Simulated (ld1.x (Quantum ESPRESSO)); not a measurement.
**Mn: pseudopotential generation**

System: manganese (Mn, Z = 25), core [Ne], reference valence 3s2 3p6 3d5 4s2 4p0, valence charge 15.
Method: ultrasoft potential, PBE, fully relativistic, made with ld1.x (Quantum ESPRESSO) 7.5.

### Input
```
 &input
   title='Mn', zed=25., rel=2, dft='PBE', iswitch=3,
   config='[Ar] 3d5 4s2 4p0', rel_dist='average',
   nld=5, rlderiv=1.60, eminld=-8.0, emaxld=5.0, deld=0.04
 /
 &inputp
   pseudotype=3, tm=.true., lloc=-1, rcloc=1.10,
   nlcc=.true., rcore=1.15,
   which_augfun='PSQ', rmatch_augfun=1.00,
   file_pseudopw='Mn.UPF', file_wfcaegen='ae.wfc', file_wfcncgen='nc.wfc', file_beta='beta', file_chi='chi', file_wfcusgen='us.wfc'
 /
6
3S  1  0   2.00   0.00  1.15  1.35  0.0
4S  2  0   2.00   0.00  1.15  1.35  0.0
3P  2  1   6.00   0.00  1.25  1.45  0.0
4P  3  1   0.00   0.00  1.25  1.45  0.0
3D  3  2   5.00   0.00  1.10  1.25  0.0
3D  3  2   0.00   0.65  1.10  1.25  0.0
 &test
   configts(1)='3s2 3p6 3d5 4s2 4p0'
 /
```

Hardware: 1 CPU thread, shared host.

Launched with:
```bash
ld1.x < Mn.in > Mn.out
```

### Log
```
     Program LD1 v.7.5
     --------------------------- All-electron run ----------------------------

     Mn
     dirac relativistic calculation

     atomic number is 25.00
     dft =PBE   lsd =0 sic =0 latt =0  beta=0.20 tr2=1.0E-14
     Exchange-correlation= PBE
                           (   1   4   3   4   0   0   0)
     mesh =1187 r(mesh) = 100.09544 a.u. xmin = -7.00 dx = 0.01250
     1 Ry =  13.60569312 eV, c = 137.03599908

     n l j   nl                  e(Ry)          e(Ha)          e(eV)
     Spin orbit split results
     1 0 0.5 1S 1( 2.00)      -472.4669      -236.2334     -6428.2392
     2 0 0.5 2S 1( 2.00)       -54.6644       -27.3322      -743.7468
     2 1 0.5 2P 1( 2.00)       -46.8165       -23.4083      -636.9713
     2 1 1.5 2P 1( 4.00)       -46.0499       -23.0250      -626.5414
     3 0 0.5 3S 1( 2.00)        -6.3107        -3.1553       -85.8609
     3 1 0.5 3P 1( 2.00)        -4.0742        -2.0371       -55.4317
     3 1 1.5 3P 1( 4.00)        -3.9808        -1.9904       -54.1614
     3 2 1.5 3D 1( 2.00)        -0.5029        -0.2514        -6.8423
     3 2 2.5 3D 1( 3.00)        -0.4942        -0.2471        -6.7243
     4 0 0.5 4S 1( 2.00)        -0.3753        -0.1877        -5.1064
     4 1 0.5 4P 1( 0.00)        -0.1027        -0.0513        -1.3968
     4 1 1.5 4P 1( 0.00)        -0.0998        -0.0499        -1.3575
     Averaged results
     1 0     1S 1( 2.00)      -472.4669      -236.2334     -6428.2392
     2 0     2S 1( 2.00)       -54.6644       -27.3322      -743.7468
     2 1     2P 1( 6.00)       -46.3055       -23.1527      -630.0180
     3 0     3S 1( 2.00)        -6.3107        -3.1553       -85.8609
     3 1     3P 1( 6.00)        -4.0119        -2.0060       -54.5848
     3 2     3D 1( 5.00)        -0.4977        -0.2488        -6.7715
     4 0     4S 1( 2.00)        -0.3753        -0.1877        -5.1064
     4 1     4P 1( 0.00)        -0.1007        -0.0504        -1.3706

     final scf error:  1.3E-15 reached in  30 iterations

     Etot =   -2316.634342 Ry,   -1158.317171 Ha,  -31519.415932 eV

     Ekin =    2346.319958 Ry,    1173.159979 Ha,   31923.309322 eV
     Encl =   -5534.502540 Ry,   -2767.251270 Ha,  -75300.743143 eV
     Eh   =     975.459179 Ry,     487.729589 Ha,   13271.798238 eV
     Exc  =    -103.910939 Ry,     -51.955470 Ha,   -1413.780349 eV

     normalization and overlap integrals

     s(1S/1S) =  1.000000  <r> =   0.0609  <r2> =    0.0050  r(max) =   0.0400
     s(2S/2S) =  1.000000  <r> =   0.2792  <r2> =    0.0922  r(max) =   0.2331
     s(2P/2P) =  1.000000  <r> =   0.2451  <r2> =    0.0740  r(max) =   0.1861
     s(2P/2P) =  1.000000  <r> =   0.2480  <r2> =    0.0756  r(max) =   0.1885
     s(3S/3S) =  1.000000  <r> =   0.8514  <r2> =    0.8370  r(max) =   0.7361
     s(3P/3P) =  1.000000  <r> =   0.8981  <r2> =    0.9519  r(max) =   0.7454
     s(3P/3P) =  1.000000  <r> =   0.9072  <r2> =    0.9713  r(max) =   0.7547
     s(3D/3D) =  1.000000  <r> =   1.2193  <r2> =    2.0143  r(max) =   0.7642
     s(3D/3D) =  1.000000  <r> =   1.2261  <r2> =    2.0387  r(max) =   0.7642
     s(4S/4S) =  1.000000  <r> =   3.0942  <r2> =   11.1387  r(max) =   2.5058
     s(4P/4P) =  1.000000  <r> =   4.5013  <r2> =   24.3436  r(max) =   3.3825
     s(4P/4P) =  1.000000  <r> =   4.5528  <r2> =   24.9012  r(max) =   3.4251

     ------------------------ End of All-electron run ------------------------

     --------------------- Generating US pseudopotential ---------------------

      Generating local potential from pseudized AE potential:
      Matching radius rcloc =   1.1000

      Local pseudo, rcloc= 1.112 Estimated cut-off energy=    20.04 Ry

      Computing core charge for nlcc:

       r > 1.15 : true rho core
       r < 1.15 : rho core = a sin(br)/r    a=   0.00  b=   2.55

      Integrated core pseudo-charge :   0.00

     Fully relativistic calculation: |psi|^2

     Wfc 3S LC norm =  0.99968506 SC norm =  0.00031404 missing  0.00000091

     Wfc 4S LC norm =  0.99997165 SC norm =  0.00002517 missing  0.00000318

     Wfc 3P LC norm =  0.99972312 SC norm =  0.00027638 missing  0.00000050

     Wfc 3P LC norm =  0.99972750 SC norm =  0.00027027 missing  0.00000223

     Wfc 4P LC norm =  0.99998670 SC norm =  0.00001110 missing  0.00000219

     Wfc 4P LC norm =  0.99998700 SC norm =  0.00000913 missing  0.00000387

     Wfc 3D LC norm =  0.99983517 SC norm =  0.00016474 missing  0.00000009

     Wfc 3D LC norm =  0.99983639 SC norm =  0.00015489 missing  0.00000871
      Wfc-us  3S rcutus= 1.358  Estimated cut-off energy=    29.08 Ry
      Wfc-us  4S rcutus= 1.358  Estimated cut-off energy=    58.82 Ry
      Wfc-us  3P rcutus= 1.464  Estimated cut-off energy=    39.25 Ry
      Wfc-us  3P rcutus= 1.464  Estimated cut-off energy=    39.19 Ry
      Wfc-us  4P rcutus= 1.464  Estimated cut-off energy=    73.12 Ry
      Wfc-us  4P rcutus= 1.464  Estimated cut-off energy=    72.79 Ry
      Wfc-us  3D rcutus= 1.260  Estimated cut-off energy=    72.01 Ry
      Wfc-us  3D rcutus= 1.260  Estimated cut-off energy=    71.99 Ry
      Wfc-us  3D rcutus= 1.260  Estimated cut-off energy=    78.89 Ry
      Wfc-us  3D rcutus= 1.260  Estimated cut-off energy=    78.74 Ry

     Q pseudized with Bessel functions
     Expected ecutrho=     415.4579 due to l1=  2   l2=  2

 %%%%%%%%%%%%%%%%%%%%%%%%%%%%%%%%%%%%%%%%%%%%%%%%%%%%%%%%%%%%%%%%%%%%%%%%%%%%%%
     Error in routine chargeps (1):
     negative rho
 %%%%%%%%%%%%%%%%%%%%%%%%%%%%%%%%%%%%%%%%%%%%%%%%%%%%%%%%%%%%%%%%%%%%%%%%%%%%%%

     stopping ...
```

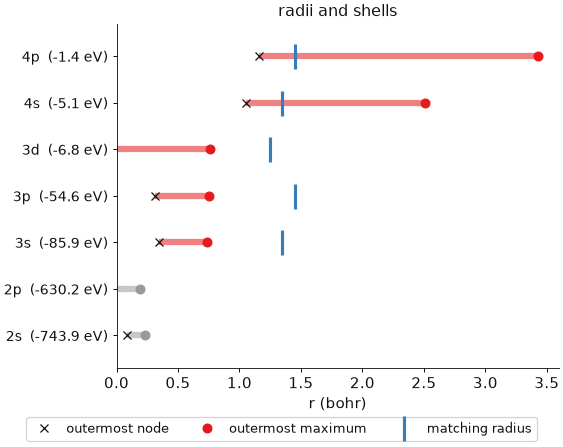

Figure 1. Outer shells of the all-electron reference atom: each bar runs from the outermost node (or the nucleus) to the outermost maximum of u(r); the tick is the radius chosen for the pseudo-wave. Shells without a tick have no pseudo-wave of their own. Levels, nodes and maxima are from ld1.x, scalar-relativistic.

- Radii against the shells: 3s: 1.35 bohr, outside the maximum; 3p: 1.45 bohr, outside the maximum; 3d: 1.25 bohr, outside the maximum; 4s: 1.35 bohr, between node and maximum; 4p: 1.45 bohr, between node and maximum.

### What the run reported

- outcome: ended with an error

### Diagnosis

The generator stopped with the message “chargeps: negative rho”. In words: the spherical valence density built from the smooth waves and the augmentation charge turned negative at some radius.

Run time: the run behind this lasted 0.18 s of wall time on one thread (processor not recorded).
